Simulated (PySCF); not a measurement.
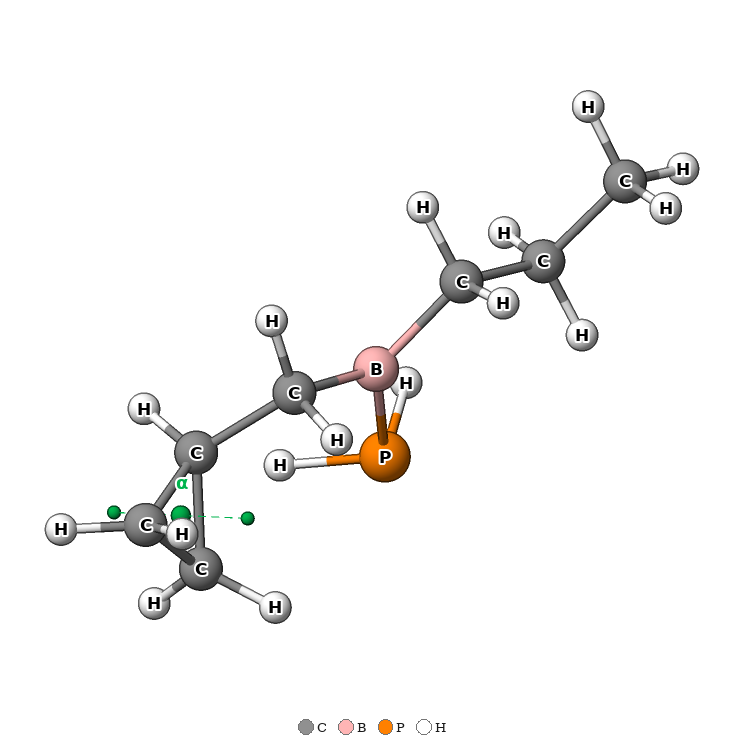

The small points mark where nucleus-independent chemical shifts (NICS) were computed: at the centre of each lettered ring and 1 Å above and below it. Computed geometry: GFN2-xTB optimisation. No frequency run is at hand to confirm it as a minimum. Method: GIAO PBE0/pcSseg-1 NMR shielding, non-relativistic, gas phase (PySCF 2.14.0).

Give NICS(0), NICS(1) and the out-of-plane component NICS(1)zz for each ring (means of the two sides).

| ring | members | NICS(0) | NICS(1) | NICS(1)zz |
| --- | --- | --- | --- | --- |
| α | C3 | −43.5 | −8.5 | −21.8 |

Values in ppm.

The geometry is semi-empirical. Around B, P such bond lengths and angles can be off by a tenth of an ångström or more and by several degrees, and values that hang on the shape move with them.

Time and hardware: the PBE0/pcSseg-1 NMR shielding run behind this (25 atoms in its input) needed 82 s (wall time) on one thread of Arm Neoverse V1, with a peak memory of 1.1 GiB. The host was shared with other jobs.
